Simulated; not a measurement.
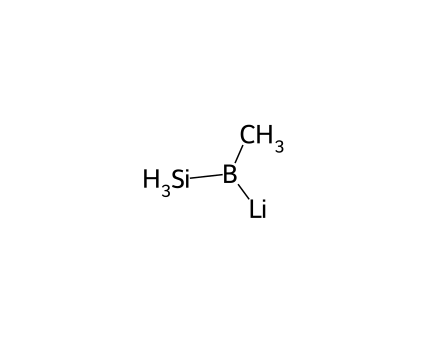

Structural formula above. Computed geometry: PBE0-D4/def2-TZVP optimisation. No frequency run is at hand to confirm it as a minimum.

What does the molecule look like in three dimensions?

The molecule is CH₆BLiSi. SMILES: `[Li][B](C)[SiH3]`. Among its groups: Si–H bond. Coordination: 1 B trigonal planar; 1 C tetrahedral; 1 Si tetrahedral.

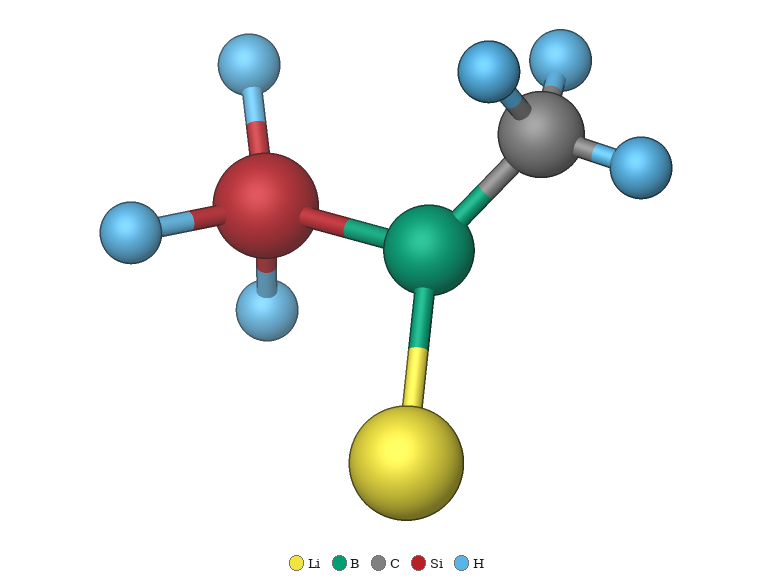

Time and hardware: the PBE0-D4/def2-TZVP relaxation behind this (10 atoms in its input) took 88 s of wall time on 2 threads of Arm Neoverse V2. The host was shared with other jobs. The program was a development build.
